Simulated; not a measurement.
**SnPbSiC: density-of-states calculation**

System: SnPbSiC (16 atoms in the cell).
Method: DFT PBE, scalar-relativistic, plane waves, PAW, no spin polarisation.

The structure was built on a prototype by a generator; it need not be a known phase. It belongs to a series of runs on one base structure; here: elements placed on the diamond lattice at random, relaxed. Figures and captions count atoms from 1; the log counts them from 0 in places.

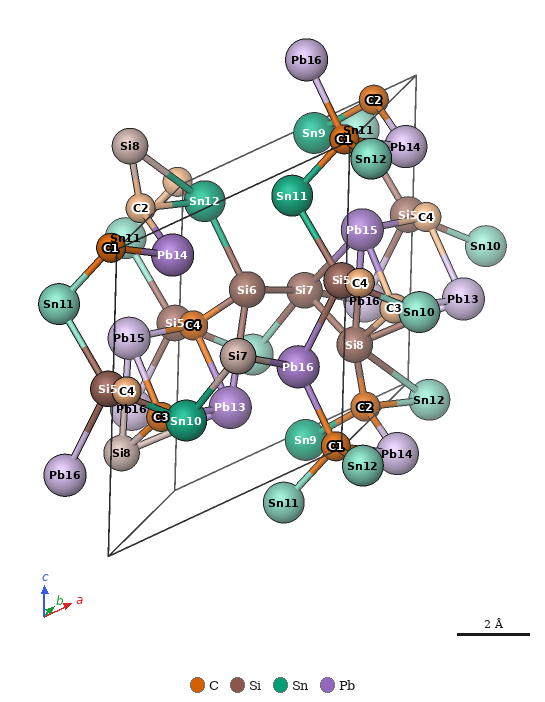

**Figure 1.** The structure (ball-and-stick view of the cell of the calculation, set on other vectors, seen slightly off an axis; neighbours outside the cell are drawn fainter; atoms are numbered from 1 in the order of the input). An atom can appear more than once, as a periodic image.

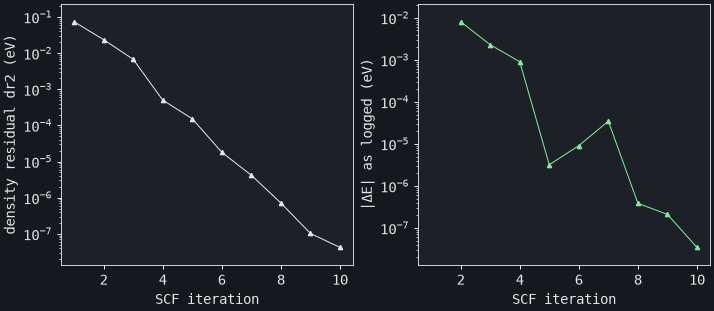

**Figure 2.** Convergence of the self-consistent field: density residual dr2 and size of the energy change against the SCF iteration. The residual falls at every step.

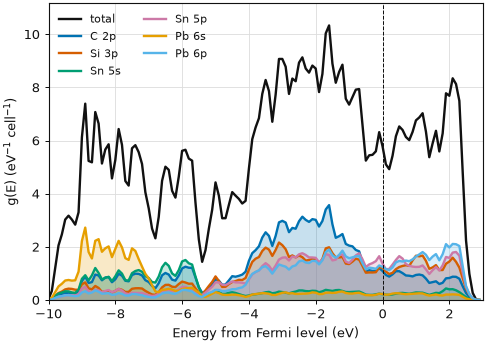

**Figure 3.** Density of states (projected on Löwdin-orthogonalised atomic shells), with energies from the Fermi level. There are states at the Fermi level: a metal at this level of theory.

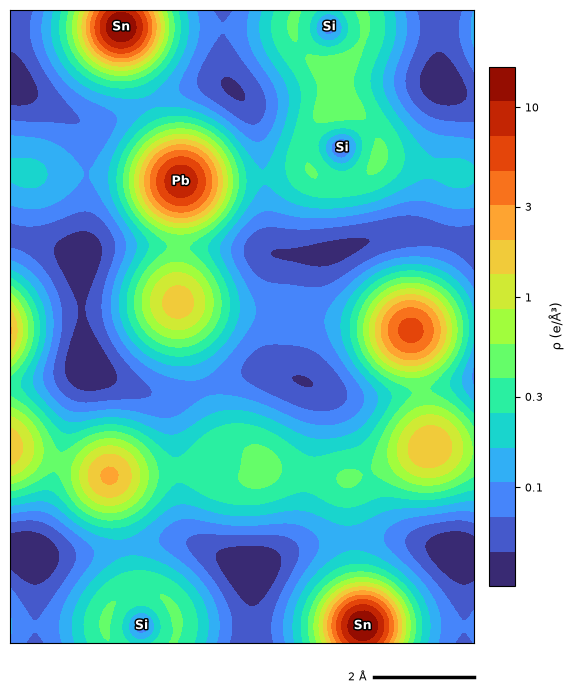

**Figure 4.** Valence pseudo-density on the (11̄0) plane of the conventional cell. Atoms in the plane: Si, Sn and Pb. Away from the nuclei the density in this plane falls to 0.03 e/Å³ at its lowest. In a PAW calculation such maps are meaningful between the atoms, not at the nuclei.

These pictures come from the run below.

**Input**
```yaml
crystal:
  lattice:
    - [-5.769318, 6.294435, -1.276221]
    - [-4.919883, -0.412421, 5.58421]
    - [-0.000776, 5.112205, 5.139163]
  atoms:
    - { symbol: C, position: [0.0067583664, 0.935202034, 0.0219968658] }
    - { symbol: C, position: [0.0319998404, 0.4144518992, 0.5198343225] }
    - { symbol: C, position: [0.333324082, 0.6022710793, 0.499113888] }
    - { symbol: C, position: [0.5508523955, 0.2972897968, 0.8465036764] }
    - { symbol: Si, position: [0.5548081254, 0.0184855891, 0.9671324457] }
    - { symbol: Si, position: [0.596343124, 0.3851643191, 0.0137948838] }
    - { symbol: Si, position: [0.4813771733, 0.1715348079, 0.4163376729] }
    - { symbol: Si, position: [0.2551520528, 0.431618856, 0.4539779758] }
    - { symbol: Sn, position: [0.9890073734, 0.1990440104, 0.4194717786] }
    - { symbol: Sn, position: [0.3211155708, 0.9329311795, 0.3707502936] }
    - { symbol: Sn, position: [0.8872356733, 0.8175350016, 0.8872237304] }
    - { symbol: Sn, position: [0.9404430247, 0.2730482096, 0.8988732438] }
    - { symbol: Pb, position: [0.2416218202, 0.4548104459, 0.904027889] }
    - { symbol: Pb, position: [0.8681983981, 0.7611637873, 0.4153473771] }
    - { symbol: Pb, position: [0.6262504727, 0.4663001498, 0.4483474395] }
    - { symbol: Pb, position: [0.3175629276, 0.8551828167, 0.906480367] }
basis:
  ecutwfc: 420
kpoints:
  mp_grid: { grid: [4, 5, 6] }
hamiltonian:
  xc: pbe
scf:
  occupations: { method: gaussian, width: 0.1 }
  n_extra_bands: 8
output:
  forces: true
  stress: true
  eigenvalues: true
  populations: true
  dos:
    method: { smearing: { sigma: 0.1, scheme: gaussian } }
    projected: true
    de: 0.02
  write_density: true
  write_potential: true
  elf: true
  volumetric_format: npy
```

Run as:
```bash
dft run input.yaml --threads 4 --pin off --max-ram 9216MiB --backend cpu --events-out ev --progress --plain --runs-dir out
```

**What the program printed**
```
scf.n_extra_bands = 8 over 72 filled bands (N_el = 144.0): the run solves 80 bands
Engine: dft, x86_64-unknown-linux-gnu
Pseudopotentials: kind: paw
Pseudopotential: C, paw, valence charge 4, recommended cutoff 420 eV (normal), C.paw
Pseudopotential: Si, paw, valence charge 4, recommended cutoff 420 eV (normal), Si.paw
Pseudopotential: Sn, paw, valence charge 14, recommended cutoff 420 eV (normal), Sn.paw
Pseudopotential: Pb, paw, valence charge 14, recommended cutoff 420 eV (normal), Pb.paw
Functional definition: PBE
  parameter kappa = 0.804
  parameter beta = 0.06672455060314922
  exchange = pbe_x(kappa = kappa, mu = beta*pi^2/3)
  correlation = pbe_c(beta = beta)
Crystal: 16 atoms, lattice volume = 368.149 Å³
Basis set: ecut = 420 eV, 7195 PW (Γ), exchange–correlation on 120×100×100 points (8 copies of the dense FFT grid, shifted against one another)
Bands: 80, of which v1, the nominal top of the filled ones, is band 72 counted from 1 (71 counted from 0)
Symmetry: 1 space group operations
Space group: P1 (ITA 1), of the structure as read, at distance tolerance 7.2e-5 Å
k-points: 62 of 120 (time reversal used)
Non-local potential: C, projectors of the file, l = 0: 2, l = 1: 2, l = 2: 1
Non-local potential: Si, projectors of the file, l = 0: 2, l = 1: 2, l = 2: 2
Non-local potential: Sn, projectors of the file, l = 0: 2, l = 1: 2, l = 2: 2, l = 3: 2
Non-local potential: Pb, projectors of the file, l = 0: 2, l = 1: 2, l = 2: 2, l = 3: 2
PAW form: soft (Blöchl's): semilocal exchange-correlation on the pseudo side does not see the compensation charge
PAW one-centre angular grid: C, 110 points (default); XC on 64 Gauss nodes
PAW one-centre angular grid: Si, 110 points (default); XC on 64 Gauss nodes
PAW one-centre angular grid: Sn, 590 points (default); XC on 64 Gauss nodes
PAW one-centre angular grid: Pb, 590 points (default); XC on 64 Gauss nodes
Initial density: superposition of atomic densities (neutral atoms: chi_scale 0, normalization atom), corrected by the library's trained network
Initial wavefunctions: pseudopotential atomic-orbital guess
Functional: x = pbe(κ = 0.804, μ = 0.2195149727645171), c = pbe(β = 0.06672455060314922)
SCF iter   1: F=—  HF=-75257.902838 eV  |F-HF|=—  |Δ(HF+E_count)|=         —  Δρ=3.25e-3  dr2=7.39e-2  ethr=1.77e-3  ⟨swp⟩=6.9  Hψ=22697  notcnv=0
preconditioner: auto → Kerker (q_TF=auto, 2.333 Å⁻¹)  [metal: Δε(μ)=0.008 eV  Ē_g=14.190 eV  σ=0.100 eV  W_gap=0.04  n_scr=78 (ndim 8)  ℏωp=23.2 eV  f_vac=0.001  D(μ)=5.82/eV (n_scr^D=26)]
SCF iter   2: F=—  HF=-75257.894773 eV  |F-HF|=—  |Δ(HF+E_count)|=   8.06e-3  Δρ=1.84e-3  dr2=2.36e-2  ethr=5.13e-5  ⟨swp⟩=2.1  Hψ=7761  notcnv=0
SCF iter   3: F=—  HF=-75257.892479 eV  |F-HF|=—  |Δ(HF+E_count)|=   2.29e-3  Δρ=7.88e-4  dr2=6.76e-3  ethr=1.64e-5  ⟨swp⟩=2.0  Hψ=6359  notcnv=0
SCF iter   4: F=—  HF=-75257.891577 eV  |F-HF|=—  |Δ(HF+E_count)|=   9.02e-4  Δρ=2.53e-4  dr2=5.03e-4  ethr=4.70e-6  ⟨swp⟩=2.0  Hψ=6109  notcnv=0
SCF iter   5: F=—  HF=-75257.891580 eV  |F-HF|=—  |Δ(HF+E_count)|=   3.19e-6  Δρ=1.34e-4  dr2=1.53e-4  ethr=3.49e-7  ⟨swp⟩=2.0  Hψ=9243  notcnv=0
SCF iter   6: F=—  HF=-75257.891571 eV  |F-HF|=—  |Δ(HF+E_count)|=   9.10e-6  Δρ=5.07e-5  dr2=1.81e-5  ethr=1.06e-7  ⟨swp⟩=2.0  Hψ=6710  notcnv=0
SCF iter   7: F=—  HF=-75257.891536 eV  |F-HF|=—  |Δ(HF+E_count)|=   3.47e-5  Δρ=2.31e-5  dr2=4.19e-6  ethr=1.26e-8  ⟨swp⟩=2.0  Hψ=9307  notcnv=0
SCF iter   8: F=—  HF=-75257.891537 eV  |F-HF|=—  |Δ(HF+E_count)|=   3.86e-7  Δρ=9.74e-6  dr2=7.15e-7  ethr=2.91e-9  ⟨swp⟩=2.0  Hψ=9305  notcnv=0
SCF iter   9: F=—  HF=-75257.891537 eV  |F-HF|=—  |Δ(HF+E_count)|=   2.10e-7  Δρ=3.68e-6  dr2=1.03e-7  ethr=4.97e-10  ⟨swp⟩=2.0  Hψ=6835  notcnv=0
SCF iter  10: F=-75257.891537 eV  HF=-75257.891537 eV  |F-HF|=2.68e-8  |Δ(HF+E_count)|=   3.45e-8  Δρ=2.33e-6  dr2=4.23e-8  ethr=6.94e-11  ⟨swp⟩=16.4  Hψ=40450  notcnv=0
SCF 1 converged in 10 iterations: F = -75257.891537 eV  dr2 = 4.23e-8
  greatest PAW one-centre occupation: 0.991 electrons in one spin orbital (limit 2), on the Sn atom at site 11 (counted from 0), in its partial waves of l = 2
SCF converged after 10 iterations
Free energy (F): -75257.891537 eV
Harris-Foulkes:  -75257.891537 eV  (|F-HF|=2.68e-8)
Internal energy: -75257.862698 eV  (E = F + TS)
E sigma→0 (E₀):  -75257.877117 eV
Entropy (-TS):   -0.028839 eV (-1.802 meV/atom)
Fermi energy:    8.432050 eV
--- Per-component energies (eV) ---
  E_band       = -640.545280
  E_kinetic    = 2402.195265
  E_local      = -9962.115120  (includes V_loc(G=0)·N_el)
  E_nonlocal   = 1484.034514
  E_hartree    = 4783.611951
  E_xc         = -2817.025890
  E_vxc        = -1327.325643  (∫ρ·V_xc dr)
  E_paw        = -60619.665160  (= ΣΔE_a)
  E_vpaw       = -2804.554363  (= ΣTr[D̂ρ^β])
  E_aug_tail   = 0.000242  (compensation charges beyond the density's cutoff)
  E_ewald      = -10528.898499
  E_smearing   = -0.028839  (= −TS)
  E_closure    = -0.000000  (closes the sum)
  Σ components = -75257.891537   (vs F -75257.891537, Δ=0.00e0)
--- Forces (eV/Å), atoms counted from 1 ---
  atom   1  C      0.06287984    -0.00162947    -0.02337986
  atom   2  C      0.00613245    -0.03104192     0.01394985
  atom   3  C      0.00844832     0.01218100     0.00019224
  atom   4  C     -0.02139907    -0.01789858    -0.02281352
  atom   5  Si     0.02403511     0.02836633    -0.00472237
  atom   6  Si     0.01258677     0.01833439     0.02893662
  atom   7  Si     0.00783928     0.00555133    -0.01828827
  atom   8  Si    -0.02938669     0.02426862    -0.03168062
  atom   9  Sn    -0.00079783     0.00818620    -0.01235613
  atom  10  Sn    -0.02331952    -0.01017686     0.02536410
  atom  11  Sn    -0.00790040    -0.00046694     0.06966327
  atom  12  Sn     0.00224567    -0.00126816    -0.00467831
  atom  13  Pb    -0.02554120     0.02668311     0.01072285
  atom  14  Pb    -0.00630060    -0.02946017    -0.01209358
  atom  15  Pb     0.01380598     0.00052219    -0.02195389
  atom  16  Pb    -0.02332165    -0.03222725     0.00314447
  max |Σ_I F_I| component: 7.62e-5 eV/Å
--- Stress (GPa, compression-positive) ---
       -0.000310      -0.026266       0.088587
       -0.026266       0.081237      -0.146783
        0.088587      -0.146783       0.171113
  P = ⅓ Tr σ = 0.0840 GPa (0.840 kbar)
--- Band table (eV; the first three rows and the last of 62) ---
  k-point 0: bands = ["-13.0286", "-12.9742", "-12.9593", "-12.9448", "-12.9351", "-12.9157", "-12.9146", "-12.9027", "-12.8815", "-12.8734", "-12.8563", "-12.8277", "-12.8156", "-12.8043", "-12.7840", "-12.7586", "-12.7484", "-12.7231", "-12.7055", "-12.6702", "-8.5444", "-8.4581", "-8.4553", "-8.4438", "-8.4133", "-8.4044", "-8.3717", "-8.3491", "-8.3411", "-8.3332", "-8.3222", "-8.3152", "-8.2969", "-8.2783", "-8.2678", "-8.2484", "-8.2341", "-8.2084", "-8.1918", "-8.1535", "-4.6620", "-3.5599", "-2.9734", "-2.2697", "-0.6330", "-0.3696", "-0.0993", "0.1534", "0.4491", "0.5995", "1.1750", "1.6895", "1.8064", "2.4557", "3.0777", "3.9176", "4.5349", "4.9474", "5.0536", "5.4991", "5.8161", "6.0472", "6.1843", "6.3030", "6.5460", "6.8455", "7.0663", "7.1963", "7.5515", "7.5816", "7.7667", "8.0962", "8.6844", "9.0028", "9.2493", "9.6391", "9.7205", "10.1735", "10.4644", "10.7523"]
  k-point 1: bands = ["-13.0284", "-12.9742", "-12.9592", "-12.9439", "-12.9350", "-12.9156", "-12.9133", "-12.9030", "-12.8811", "-12.8738", "-12.8563", "-12.8288", "-12.8159", "-12.8042", "-12.7844", "-12.7585", "-12.7486", "-12.7231", "-12.7057", "-12.6703", "-8.5439", "-8.4584", "-8.4537", "-8.4432", "-8.4153", "-8.4042", "-8.3709", "-8.3478", "-8.3412", "-8.3333", "-8.3228", "-8.3144", "-8.2976", "-8.2805", "-8.2678", "-8.2479", "-8.2341", "-8.2084", "-8.1923", "-8.1539", "-4.6010", "-3.5857", "-2.9963", "-2.3682", "-0.6504", "-0.4670", "-0.1463", "0.0723", "0.5290", "0.7517", "1.2224", "1.6531", "1.8308", "2.5746", "3.5281", "3.9413", "4.6125", "4.8018", "5.1207", "5.4887", "5.5913", "5.9450", "6.1002", "6.3040", "6.5725", "6.8116", "6.9285", "7.1283", "7.2536", "7.6527", "7.9152", "8.1702", "8.4997", "9.0719", "9.3323", "9.5143", "9.7773", "10.2138", "10.5293", "10.7926"]
  k-point 2: bands = ["-13.0279", "-12.9743", "-12.9590", "-12.9421", "-12.9349", "-12.9143", "-12.9117", "-12.9036", "-12.8803", "-12.8746", "-12.8565", "-12.8315", "-12.8157", "-12.8042", "-12.7852", "-12.7581", "-12.7492", "-12.7230", "-12.7060", "-12.6704", "-8.5427", "-8.4584", "-8.4511", "-8.4414", "-8.4198", "-8.4036", "-8.3697", "-8.3451", "-8.3414", "-8.3335", "-8.3239", "-8.3123", "-8.2998", "-8.2845", "-8.2681", "-8.2469", "-8.2340", "-8.2084", "-8.1932", "-8.1547", "-4.4445", "-3.6925", "-2.9946", "-2.5827", "-0.8290", "-0.5001", "-0.2667", "0.2181", "0.6067", "0.7019", "1.2868", "1.8963", "1.9818", "2.7340", "3.9883", "4.1782", "4.6763", "4.9338", "5.0524", "5.3798", "5.5256", "5.6031", "6.0797", "6.2636", "6.5017", "6.5534", "6.8343", "6.9529", "7.2857", "7.4657", "7.7958", "8.3168", "8.4101", "9.0754", "9.1377", "9.4201", "9.5996", "10.0615", "10.2930", "10.7156"]
  k-point 61: bands = ["-13.0283", "-12.9742", "-12.9589", "-12.9437", "-12.9349", "-12.9149", "-12.9120", "-12.9018", "-12.8799", "-12.8745", "-12.8563", "-12.8278", "-12.8159", "-12.8041", "-12.7849", "-12.7582", "-12.7496", "-12.7234", "-12.7076", "-12.6718", "-8.5358", "-8.4556", "-8.4514", "-8.4429", "-8.4200", "-8.4023", "-8.3707", "-8.3465", "-8.3422", "-8.3340", "-8.3239", "-8.3135", "-8.3009", "-8.2865", "-8.2690", "-8.2472", "-8.2333", "-8.2092", "-8.1915", "-8.1550", "-4.2770", "-3.8560", "-2.9933", "-2.7402", "-1.0225", "-0.5664", "-0.0756", "0.2297", "0.6897", "1.1001", "1.3210", "1.8957", "2.7082", "2.7803", "3.3029", "4.1328", "4.3158", "4.5523", "4.9154", "5.2307", "5.4801", "5.7359", "5.9510", "6.2858", "6.4631", "6.7139", "6.7929", "7.0269", "7.3265", "7.4886", "7.7265", "7.9066", "8.3463", "8.9631", "9.3165", "9.7026", "10.1403", "10.3955", "10.6336", "10.9734"]
--- Löwdin populations: 16 sites ---
  site symbol       q [e]
     0      C      4.7923
     1      C      4.8724
     2      C      4.8428
     3      C      4.8143
     4     Si      3.7418
     5     Si      3.7922
     6     Si      4.2126
     7     Si      3.3039
     8     Sn     13.7477
     9     Sn     13.6295
    10     Sn     13.7730
    11     Sn     13.4275
    12     Pb     13.6353
    13     Pb     13.5337
    14     Pb     13.5629
    15     Pb     13.7234
  spilling = 0.004130 (of n_electrons = 144.000000)
```

**Results in brief**

- outcome: converged
- space group (tolerance 0.01 Å): P1 (1)
- electrons treated: 144
- free energy: −75257.8915 eV
- Fermi energy: 8.432 eV
- gap on the k-point mesh: none (metallic)
- pressure: 0.08 GPa
- largest force (length of the vector): 0.070 eV/Å
- hardware: 4 threads of Intel Xeon @ 2.50GHz (Skylake/Cascade Lake), 189 GiB of memory available, shared host
- wall time: 2.3 min (CPU time 8.9 min)
- peak memory: 1.8 GiB

**Remarks**

Spin–orbit coupling is left out, which matters for Pb.
